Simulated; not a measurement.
**Molecular dynamics of WH3F3 (part 1 of 4)**

System: WH3F3.
Method: RKS PBE0-D4/def2-SVP.

One setting was made poor on purpose. It belongs to a series of runs on one base structure; here: dynamics from the start. Figures and captions count atoms from 1; the log counts them from 0 in places.

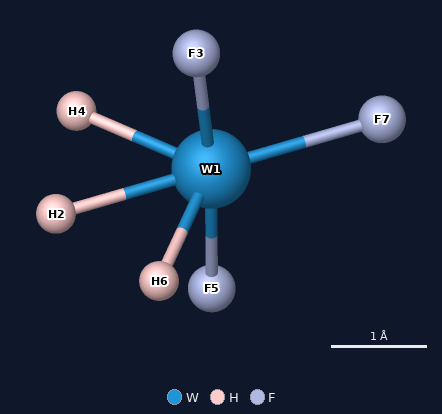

Fig. 1: The starting structure (ball-and-stick view, seen at a tilt; atoms are numbered from 1 in the order of the input). Sticks mark near contacts. Bond lengths as drawn: F–W 1.83 to 1.91 Å and H–W 1.67 to 1.73 Å.

## Input
```yaml
crystal:
  periodic: [false, false, false]
  atoms:
    - { symbol: W, position_ang: [0.0, 0.0, -0.314511] }
    - { symbol: H, position_ang: [0.0, 0.0, 1.419518] }
    - { symbol: F, position_ang: [1.828179, 0.0, -0.234918] }
    - { symbol: H, position_ang: [0.0, 1.309148, 0.72947] }
    - { symbol: F, position_ang: [-1.828179, 0.0, -0.234918] }
    - { symbol: H, position_ang: [0.0, -1.309148, 0.72947] }
    - { symbol: F, position_ang: [0.0, 0.0, -2.224111] }
basis:
  gaussian: { orbitals: def2-SVP }
hamiltonian:
  xc: pbe0
  dispersion: d4
md:
  timestep: 0.5
  n_steps: 250
  ensemble: nvt_nose_hoover
  temperature: 300.0
  initial_velocities: maxwell_boltzmann
  seed: 912615
  nose_hoover: { tau: 1.0, chain_length: 1 }
```

Machine: 2 threads of Arm Neoverse V2, 24 GiB of memory available, shared host.

Launched with:
```bash
dft run input.yaml --threads 2 --pin off --max-ram 3072MiB --backend cpu --events-out ev --progress --plain --runs-dir out
```

## Output
```
Engine: dft, aarch64-unknown-linux-gnu
Functional definition: PBE0
  parameter a = 0.25
  parameter kappa = 0.804
  parameter beta = 0.06672455060314922
  exchange = (1 - a)*pbe_x(kappa = kappa, mu = beta*pi^2/3) + a*exact_x
  correlation = pbe_c(beta = beta)
935 factors; integrals over basis functions are off by at most 3.3e-4 eV
mean field evaluation 1: about -10007.9762 eV, gradient 5.2e1 eV
mean field evaluation 2: about -9983.5532 eV, gradient 1.3e2 eV
mean field evaluation 4: about -10012.6536 eV, gradient 3.0e0 eV
mean field evaluation 8: about -10012.7363 eV, gradient 2.9e-1 eV
mean field evaluation 16: about -10012.7365 eV, gradient 1.8e-5 eV
mean field -10012.73649248 eV, -367.9612792219 hartree, gradient 1.1e-5 eV, S^2 0.000000; 0 other end points of the search recorded, 0 dependent functions left out
the calculation of the forces begins
reference -10012.73654390 eV, -367.9612811118 hartree; 22, 22 occupied and 67, 67 virtual orbitals, 935 factors
md step     0: t =     0.00 fs  T =   300.0 K  F+E_penalty+E_count = -10012.83449495 eV  E_kin = 0.193890 eV  conserved = -10012.64060495 eV  (31 SCF iters)
these checks for a lower state are left out or cut short: starts, cluster_reference, orbital_swaps, neighbouring_geometries, increment
935 factors; integrals over basis functions are off by at most 3.2e-4 eV
mean field -10012.73313970 eV, -367.9611560096 hartree, gradient 1.1e-5 eV, S^2 0.000000; 0 other end points of the search recorded, 0 dependent functions left out
the calculation of the forces begins
reference -10012.73319108 eV, -367.9611578980 hartree; 22, 22 occupied and 67, 67 virtual orbitals, 935 factors
md step     1: t =     0.50 fs  T =   295.1 K  F+E_penalty+E_count = -10012.83105970 eV  E_kin = 0.190718 eV  conserved = -10012.64054676 eV  (37 SCF iters, 7 dispersion substeps)
[... from here on the SCF iterations and repeated set-up lines of each step are left out, up to the last step ...]
md step     2: t =     1.00 fs  T =   283.3 K  F+E_penalty+E_count = -10012.82129660 eV  E_kin = 0.183084 eV  conserved = -10012.64043862 eV  (37 SCF iters, 7 dispersion substeps)
md step     3: t =     1.50 fs  T =   271.6 K  F+E_penalty+E_count = -10012.80662551 eV  E_kin = 0.175528 eV  conserved = -10012.64029895 eV  (36 SCF iters, 7 dispersion substeps)
md step     4: t =     2.00 fs  T =   266.9 K  F+E_penalty+E_count = -10012.78862504 eV  E_kin = 0.172519 eV  conserved = -10012.64014469 eV  (37 SCF iters, 7 dispersion substeps)
md step     5: t =     2.50 fs  T =   273.9 K  F+E_penalty+E_count = -10012.76876620 eV  E_kin = 0.177052 eV  conserved = -10012.63998994 eV  (37 SCF iters, 7 dispersion substeps)
md step     6: t =     3.00 fs  T =   293.9 K  F+E_penalty+E_count = -10012.74844901 eV  E_kin = 0.189942 eV  conserved = -10012.63984759 eV  (37 SCF iters, 7 dispersion substeps)
md step     7: t =     3.50 fs  T =   322.6 K  F+E_penalty+E_count = -10012.72920667 eV  E_kin = 0.208474 eV  conserved = -10012.63973111 eV  (37 SCF iters, 7 dispersion substeps)
md step     8: t =     4.00 fs  T =   348.2 K  F+E_penalty+E_count = -10012.71281725 eV  E_kin = 0.225029 eV  conserved = -10012.63965373 eV  (37 SCF iters, 7 dispersion substeps)
md step     9: t =     4.50 fs  T =   355.8 K  F+E_penalty+E_count = -10012.70103090 eV  E_kin = 0.229947 eV  conserved = -10012.63962500 eV  (36 SCF iters, 7 dispersion substeps)
md step    10: t =     5.00 fs  T =   340.3 K  F+E_penalty+E_count = -10012.69491635 eV  E_kin = 0.219921 eV  conserved = -10012.63964572 eV  (36 SCF iters, 7 dispersion substeps)
md step    11: t =     5.50 fs  T =   312.1 K  F+E_penalty+E_count = -10012.69439564 eV  E_kin = 0.201740 eV  conserved = -10012.63970769 eV  (37 SCF iters, 7 dispersion substeps)
md step    12: t =     6.00 fs  T =   286.9 K  F+E_penalty+E_count = -10012.69844159 eV  E_kin = 0.185427 eV  conserved = -10012.63980014 eV  (37 SCF iters, 7 dispersion substeps)
md step    13: t =     6.50 fs  T =   274.0 K  F+E_penalty+E_count = -10012.70560625 eV  E_kin = 0.177086 eV  conserved = -10012.63991267 eV  (35 SCF iters, 7 dispersion substeps)
md step    14: t =     7.00 fs  T =   275.3 K  F+E_penalty+E_count = -10012.71433993 eV  E_kin = 0.177929 eV  conserved = -10012.64003671 eV  (36 SCF iters, 7 dispersion substeps)
md step    15: t =     7.50 fs  T =   287.3 K  F+E_penalty+E_count = -10012.72299814 eV  E_kin = 0.185698 eV  conserved = -10012.64016352 eV  (36 SCF iters, 7 dispersion substeps)
md step    16: t =     8.00 fs  T =   302.5 K  F+E_penalty+E_count = -10012.72976733 eV  E_kin = 0.195502 eV  conserved = -10012.64028113 eV  (36 SCF iters, 7 dispersion substeps)
md step    17: t =     8.50 fs  T =   311.2 K  F+E_penalty+E_count = -10012.73279144 eV  E_kin = 0.201143 eV  conserved = -10012.64037273 eV  (31 SCF iters, 7 dispersion substeps)
md step    18: t =     9.00 fs  T =   307.0 K  F+E_penalty+E_count = -10012.73061677 eV  E_kin = 0.198410 eV  conserved = -10012.64041832 eV  (35 SCF iters, 7 dispersion substeps)
md step    19: t =     9.50 fs  T =   291.2 K  F+E_penalty+E_count = -10012.72270780 eV  E_kin = 0.188206 eV  conserved = -10012.64039967 eV  (35 SCF iters, 7 dispersion substeps)
md step    20: t =    10.00 fs  T =   272.0 K  F+E_penalty+E_count = -10012.70960128 eV  E_kin = 0.175820 eV  conserved = -10012.64030815 eV  (35 SCF iters, 7 dispersion substeps)
md step    21: t =    10.50 fs  T =   259.1 K  F+E_penalty+E_count = -10012.69262608 eV  E_kin = 0.167437 eV  conserved = -10012.64014692 eV  (34 SCF iters, 7 dispersion substeps)
md step    22: t =    11.00 fs  T =   259.8 K  F+E_penalty+E_count = -10012.67357662 eV  E_kin = 0.167931 eV  conserved = -10012.63992984 eV  (35 SCF iters, 7 dispersion substeps)
md step    23: t =    11.50 fs  T =   279.3 K  F+E_penalty+E_count = -10012.65468331 eV  E_kin = 0.180542 eV  conserved = -10012.63968175 eV  (35 SCF iters, 7 dispersion substeps)
md step    24: t =    12.00 fs  T =   318.2 K  F+E_penalty+E_count = -10012.63885771 eV  E_kin = 0.205644 eV  conserved = -10012.63944228 eV  (35 SCF iters, 7 dispersion substeps)
md step    25: t =    12.50 fs  T =   365.4 K  F+E_penalty+E_count = -10012.62974654 eV  E_kin = 0.236136 eV  conserved = -10012.63926868 eV  (37 SCF iters, 7 dispersion substeps)
md step    26: t =    13.00 fs  T =   393.8 K  F+E_penalty+E_count = -10012.63072835 eV  E_kin = 0.254542 eV  conserved = -10012.63922072 eV  (37 SCF iters, 7 dispersion substeps)
md step    27: t =    13.50 fs  T =   380.7 K  F+E_penalty+E_count = -10012.64271943 eV  E_kin = 0.246025 eV  conserved = -10012.63932142 eV  (37 SCF iters, 9 dispersion substeps)
md step    28: t =    14.00 fs  T =   335.7 K  F+E_penalty+E_count = -10012.66306442 eV  E_kin = 0.216964 eV  conserved = -10012.63953369 eV  (37 SCF iters, 9 dispersion substeps)
md step    29: t =    14.50 fs  T =   288.2 K  F+E_penalty+E_count = -10012.68737751 eV  E_kin = 0.186234 eV  conserved = -10012.63979158 eV  (36 SCF iters, 9 dispersion substeps)
md step    30: t =    15.00 fs  T =   256.6 K  F+E_penalty+E_count = -10012.71199699 eV  E_kin = 0.165838 eV  conserved = -10012.64004221 eV  (37 SCF iters, 9 dispersion substeps)
md step    31: t =    15.50 fs  T =   245.0 K  F+E_penalty+E_count = -10012.73467962 eV  E_kin = 0.158348 eV  conserved = -10012.64025583 eV  (37 SCF iters, 9 dispersion substeps)
md step    32: t =    16.00 fs  T =   251.0 K  F+E_penalty+E_count = -10012.75408115 eV  E_kin = 0.162242 eV  conserved = -10012.64041760 eV  (37 SCF iters, 9 dispersion substeps)
md step    33: t =    16.50 fs  T =   270.0 K  F+E_penalty+E_count = -10012.76914213 eV  E_kin = 0.174491 eV  conserved = -10012.64051865 eV  (37 SCF iters, 9 dispersion substeps)
md step    34: t =    17.00 fs  T =   294.3 K  F+E_penalty+E_count = -10012.77883355 eV  E_kin = 0.190200 eV  conserved = -10012.64055354 eV  (37 SCF iters, 9 dispersion substeps)
md step    35: t =    17.50 fs  T =   313.1 K  F+E_penalty+E_count = -10012.78235323 eV  E_kin = 0.202377 eV  conserved = -10012.64052316 eV  (32 SCF iters, 9 dispersion substeps)
md step    36: t =    18.00 fs  T =   316.9 K  F+E_penalty+E_count = -10012.77963569 eV  E_kin = 0.204829 eV  conserved = -10012.64043828 eV  (38 SCF iters, 9 dispersion substeps)
md step    37: t =    18.50 fs  T =   304.7 K  F+E_penalty+E_count = -10012.77170536 eV  E_kin = 0.196955 eV  conserved = -10012.64031821 eV  (37 SCF iters, 9 dispersion substeps)
md step    38: t =    19.00 fs  T =   285.4 K  F+E_penalty+E_count = -10012.76042386 eV  E_kin = 0.184473 eV  conserved = -10012.64018482 eV  (36 SCF iters, 9 dispersion substeps)
md step    39: t =    19.50 fs  T =   270.7 K  F+E_penalty+E_count = -10012.74782349 eV  E_kin = 0.174968 eV  conserved = -10012.64005575 eV  (36 SCF iters, 9 dispersion substeps)
md step    40: t =    20.00 fs  T =   269.1 K  F+E_penalty+E_count = -10012.73562163 eV  E_kin = 0.173912 eV  conserved = -10012.63994286 eV  (38 SCF iters, 9 dispersion substeps)
md step    41: t =    20.50 fs  T =   284.1 K  F+E_penalty+E_count = -10012.72514757 eV  E_kin = 0.183589 eV  conserved = -10012.63985349 eV  (37 SCF iters, 9 dispersion substeps)
md step    42: t =    21.00 fs  T =   313.1 K  F+E_penalty+E_count = -10012.71748132 eV  E_kin = 0.202330 eV  conserved = -10012.63979368 eV  (37 SCF iters, 9 dispersion substeps)
md step    43: t =    21.50 fs  T =   344.4 K  F+E_penalty+E_count = -10012.71350973 eV  E_kin = 0.222616 eV  conserved = -10012.63976784 eV  (37 SCF iters, 9 dispersion substeps)
md step    44: t =    22.00 fs  T =   359.5 K  F+E_penalty+E_count = -10012.71374249 eV  E_kin = 0.232339 eV  conserved = -10012.63977815 eV  (37 SCF iters, 9 dispersion substeps)
md step    45: t =    22.50 fs  T =   346.9 K  F+E_penalty+E_count = -10012.71801587 eV  E_kin = 0.224233 eV  conserved = -10012.63982224 eV  (37 SCF iters, 9 dispersion substeps)
md step    46: t =    23.00 fs  T =   315.4 K  F+E_penalty+E_count = -10012.72547854 eV  E_kin = 0.203822 eV  conserved = -10012.63989418 eV  (37 SCF iters, 9 dispersion substeps)
md step    47: t =    23.50 fs  T =   283.3 K  F+E_penalty+E_count = -10012.73496310 eV  E_kin = 0.183118 eV  conserved = -10012.63998552 eV  (36 SCF iters, 9 dispersion substeps)
md step    48: t =    24.00 fs  T =   263.8 K  F+E_penalty+E_count = -10012.74535108 eV  E_kin = 0.170485 eV  conserved = -10012.64008851 eV  (36 SCF iters, 9 dispersion substeps)
md step    49: t =    24.50 fs  T =   260.7 K  F+E_penalty+E_count = -10012.75563117 eV  E_kin = 0.168519 eV  conserved = -10012.64019606 eV  (35 SCF iters, 9 dispersion substeps)
md step    50: t =    25.00 fs  T =   272.5 K  F+E_penalty+E_count = -10012.76473590 eV  E_kin = 0.176092 eV  conserved = -10012.64029995 eV  (35 SCF iters, 9 dispersion substeps)
md step    51: t =    25.50 fs  T =   292.9 K  F+E_penalty+E_count = -10012.77137644 eV  E_kin = 0.189295 eV  conserved = -10012.64038832 eV  (36 SCF iters, 9 dispersion substeps)
md step    52: t =    26.00 fs  T =   311.8 K  F+E_penalty+E_count = -10012.77410397 eV  E_kin = 0.201495 eV  conserved = -10012.64044417 eV  (36 SCF iters, 9 dispersion substeps)
md step    53: t =    26.50 fs  T =   318.1 K  F+E_penalty+E_count = -10012.77176273 eV  E_kin = 0.205574 eV  conserved = -10012.64044821 eV  (32 SCF iters, 9 dispersion substeps)
md step    54: t =    27.00 fs  T =   307.8 K  F+E_penalty+E_count = -10012.76416544 eV  E_kin = 0.198938 eV  conserved = -10012.64038764 eV  (36 SCF iters, 9 dispersion substeps)
md step    55: t =    27.50 fs  T =   287.8 K  F+E_penalty+E_count = -10012.75240983 eV  E_kin = 0.185985 eV  conserved = -10012.64026609 eV  (37 SCF iters, 9 dispersion substeps)
md step    56: t =    28.00 fs  T =   270.2 K  F+E_penalty+E_count = -10012.73850663 eV  E_kin = 0.174603 eV  conserved = -10012.64010490 eV  (37 SCF iters, 9 dispersion substeps)
md step    57: t =    28.50 fs  T =   265.4 K  F+E_penalty+E_count = -10012.72472948 eV  E_kin = 0.171509 eV  conserved = -10012.63993592 eV  (37 SCF iters, 9 dispersion substeps)
md step    58: t =    29.00 fs  T =   279.2 K  F+E_penalty+E_count = -10012.71320716 eV  E_kin = 0.180473 eV  conserved = -10012.63979357 eV  (38 SCF iters, 9 dispersion substeps)
md step    59: t =    29.50 fs  T =   311.3 K  F+E_penalty+E_count = -10012.70576456 eV  E_kin = 0.201209 eV  conserved = -10012.63970907 eV  (38 SCF iters, 9 dispersion substeps)
md step    60: t =    30.00 fs  T =   350.0 K  F+E_penalty+E_count = -10012.70367012 eV  E_kin = 0.226215 eV  conserved = -10012.63970201 eV  (38 SCF iters, 9 dispersion substeps)
md step    61: t =    30.50 fs  T =   371.5 K  F+E_penalty+E_count = -10012.70710970 eV  E_kin = 0.240106 eV  conserved = -10012.63977037 eV  (39 SCF iters, 9 dispersion substeps)
md step    62: t =    31.00 fs  T =   357.9 K  F+E_penalty+E_count = -10012.71485161 eV  E_kin = 0.231304 eV  conserved = -10012.63988761 eV  (39 SCF iters, 9 dispersion substeps)
md step    63: t =    31.50 fs  T =   318.2 K  F+E_penalty+E_count = -10012.72482709 eV  E_kin = 0.205641 eV  conserved = -10012.64001998 eV  (37 SCF iters, 9 dispersion substeps)
md step    64: t =    32.00 fs  T =   276.8 K  F+E_penalty+E_count = -10012.73520488 eV  E_kin = 0.178904 eV  conserved = -10012.64014498 eV  (36 SCF iters, 9 dispersion substeps)
md step    65: t =    32.50 fs  T =   250.5 K  F+E_penalty+E_count = -10012.74485209 eV  E_kin = 0.161891 eV  conserved = -10012.64025241 eV  (36 SCF iters, 9 dispersion substeps)
md step    66: t =    33.00 fs  T =   244.3 K  F+E_penalty+E_count = -10012.75309167 eV  E_kin = 0.157877 eV  conserved = -10012.64033727 eV  (35 SCF iters, 9 dispersion substeps)
md step    67: t =    33.50 fs  T =   257.3 K  F+E_penalty+E_count = -10012.75930446 eV  E_kin = 0.166314 eV  conserved = -10012.64039543 eV  (36 SCF iters, 9 dispersion substeps)
md step    68: t =    34.00 fs  T =   285.1 K  F+E_penalty+E_count = -10012.76268150 eV  E_kin = 0.184232 eV  conserved = -10012.64042015 eV  (37 SCF iters, 9 dispersion substeps)
md step    69: t =    34.50 fs  T =   316.8 K  F+E_penalty+E_count = -10012.76226009 eV  E_kin = 0.204766 eV  conserved = -10012.64040506 eV  (37 SCF iters, 9 dispersion substeps)
md step    70: t =    35.00 fs  T =   336.1 K  F+E_penalty+E_count = -10012.75734735 eV  E_kin = 0.217222 eV  conserved = -10012.64034903 eV  (37 SCF iters, 9 dispersion substeps)
md step    71: t =    35.50 fs  T =   330.7 K  F+E_penalty+E_count = -10012.74816341 eV  E_kin = 0.213746 eV  conserved = -10012.64026076 eV  (32 SCF iters, 9 dispersion substeps)
md step    72: t =    36.00 fs  T =   305.1 K  F+E_penalty+E_count = -10012.73604804 eV  E_kin = 0.197217 eV  conserved = -10012.64015699 eV  (37 SCF iters, 9 dispersion substeps)
md step    73: t =    36.50 fs  T =   276.1 K  F+E_penalty+E_count = -10012.72286165 eV  E_kin = 0.178441 eV  conserved = -10012.64005411 eV  (37 SCF iters, 9 dispersion substeps)
md step    74: t =    37.00 fs  T =   258.6 K  F+E_penalty+E_count = -10012.71020441 eV  E_kin = 0.167162 eV  conserved = -10012.63996315 eV  (39 SCF iters, 9 dispersion substeps)
md step    75: t =    37.50 fs  T =   260.7 K  F+E_penalty+E_count = -10012.69912516 eV  E_kin = 0.168467 eV  conserved = -10012.63988980 eV  (39 SCF iters, 9 dispersion substeps)
md step    76: t =    38.00 fs  T =   284.0 K  F+E_penalty+E_count = -10012.69025462 eV  E_kin = 0.183538 eV  conserved = -10012.63983739 eV  (39 SCF iters, 9 dispersion substeps)
md step    77: t =    38.50 fs  T =   322.9 K  F+E_penalty+E_count = -10012.68400255 eV  E_kin = 0.208678 eV  conserved = -10012.63980880 eV  (39 SCF iters, 9 dispersion substeps)
md step    78: t =    39.00 fs  T =   359.2 K  F+E_penalty+E_count = -10012.68060590 eV  E_kin = 0.232157 eV  conserved = -10012.63980667 eV  (39 SCF iters, 9 dispersion substeps)
md step    79: t =    39.50 fs  T =   368.1 K  F+E_penalty+E_count = -10012.68002714 eV  E_kin = 0.237872 eV  conserved = -10012.63983037 eV  (37 SCF iters, 9 dispersion substeps)
md step    80: t =    40.00 fs  T =   341.8 K  F+E_penalty+E_count = -10012.68190280 eV  E_kin = 0.220934 eV  conserved = -10012.63987382 eV  (38 SCF iters, 9 dispersion substeps)
md step    81: t =    40.50 fs  T =   299.7 K  F+E_penalty+E_count = -10012.68570870 eV  E_kin = 0.193716 eV  conserved = -10012.63992678 eV  (37 SCF iters, 9 dispersion substeps)
md step    82: t =    41.00 fs  T =   265.4 K  F+E_penalty+E_count = -10012.69099344 eV  E_kin = 0.171519 eV  conserved = -10012.63998039 eV  (37 SCF iters, 9 dispersion substeps)
md step    83: t =    41.50 fs  T =   250.7 K  F+E_penalty+E_count = -10012.69745975 eV  E_kin = 0.162019 eV  conserved = -10012.64002906 eV  (37 SCF iters, 9 dispersion substeps)
md step    84: t =    42.00 fs  T =   258.0 K  F+E_penalty+E_count = -10012.70489811 eV  E_kin = 0.166718 eV  conserved = -10012.64006955 eV  (37 SCF iters, 9 dispersion substeps)
```

Cost: the PBE0-D4/def2-SVP dynamics run behind this (7 atoms in its input) took 9.9 min (wall time) on 2 threads of Arm Neoverse V2. The machine was shared, so the time is rough. The program was a development build.
